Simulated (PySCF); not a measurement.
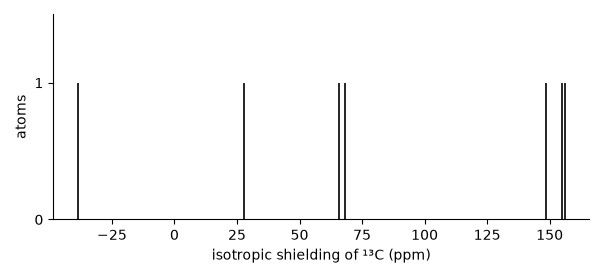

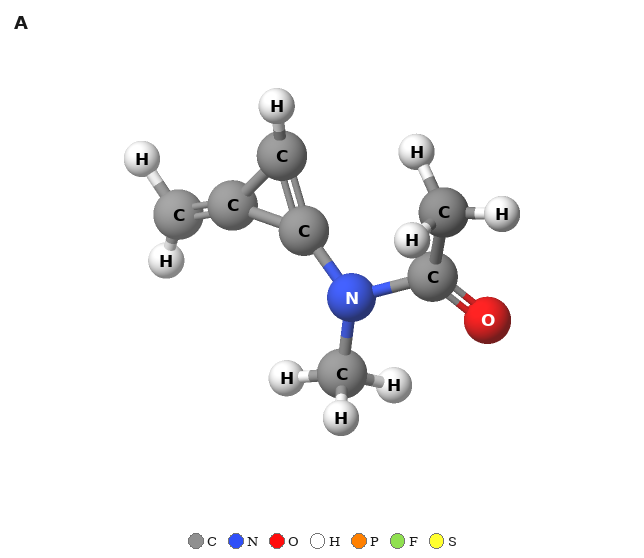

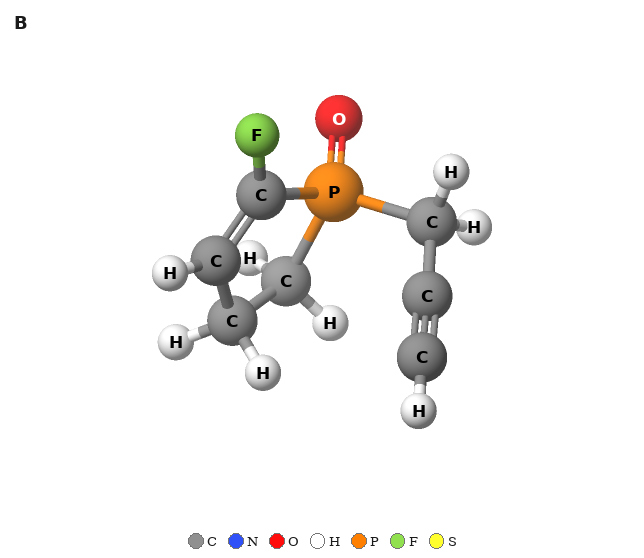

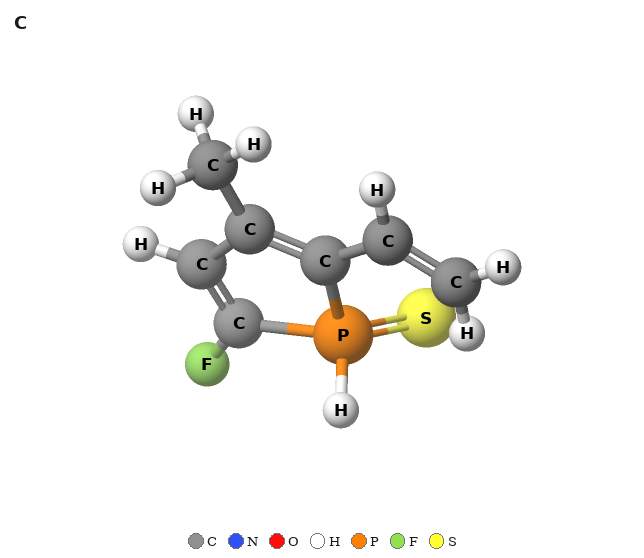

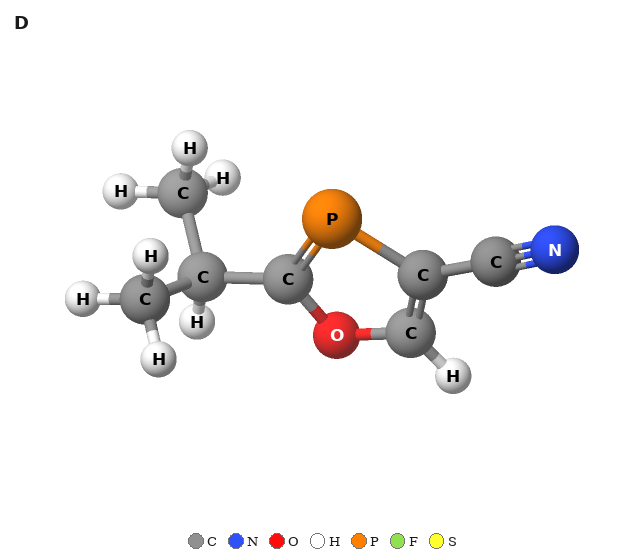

The sticks are computed shieldings of one of the molecules, for one fixed geometry (GFN2-xTB) with near-equal lines merged to their mean. Low shielding means a high chemical shift. Method: GIAO PBE0/pcSseg-1 NMR shielding, non-relativistic, gas phase (PySCF 2.14.0).

Question: Match the spectrum to a structure.

Answer: D, `CC(C)c1occ(C#N)p1`. Its 7 C atoms give lines at −38.7, 28.0, 65.9, 68.1, 148.6, 155.0, 156.0 ppm.

The geometry is semi-empirical. Around P such bond lengths and angles can be off by a tenth of an ångström or more and by several degrees, and values that hang on the shape move with them.

Run times: 4 timed runs behind this (PBE0/pcSseg-1 NMR shielding; inputs of 18 atoms) took 99 s to 2 min of wall time each, on one thread (processor not recorded).
